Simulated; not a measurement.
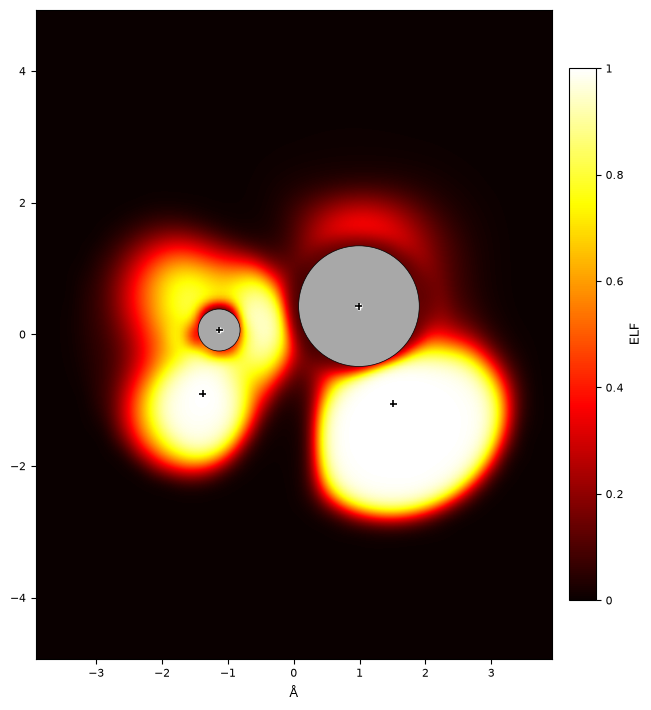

The ELF on a plane through atoms (crosses mark nuclei in the plane; grey discs cover the cores).

Theory: RKS PBE0-D4/def2-TZVPP.

Candidates:
A. GaH6NS
B. C3H9ClSi···H2
C. ClGaH2O2

**Which candidate gave the map?**

Candidate A: GaH6NS on the plane of atoms N2, Ga1 and H3, which holds Ga, N and H. Ga–N (2.16 Å): the ELF peaks at about 0.95 in the valence shell of N, 0.6 Å from its nucleus, and is about 0.35 at the midpoint. N–H (1.01 Å): the ELF climbs to about 1 towards the hydrogen, as it does in any bond to H (an ordinary covalent bond to hydrogen).

Timing: 3 timed runs behind this (PBE0-D4/def2-TZVPP; inputs of 6 to 16 atoms) took 3.8 to 5.5 s of wall time each, on 4 to 8 threads of AMD EPYC or Intel Xeon at 2.7 GHz. The hosts were shared, and the program was a development build.
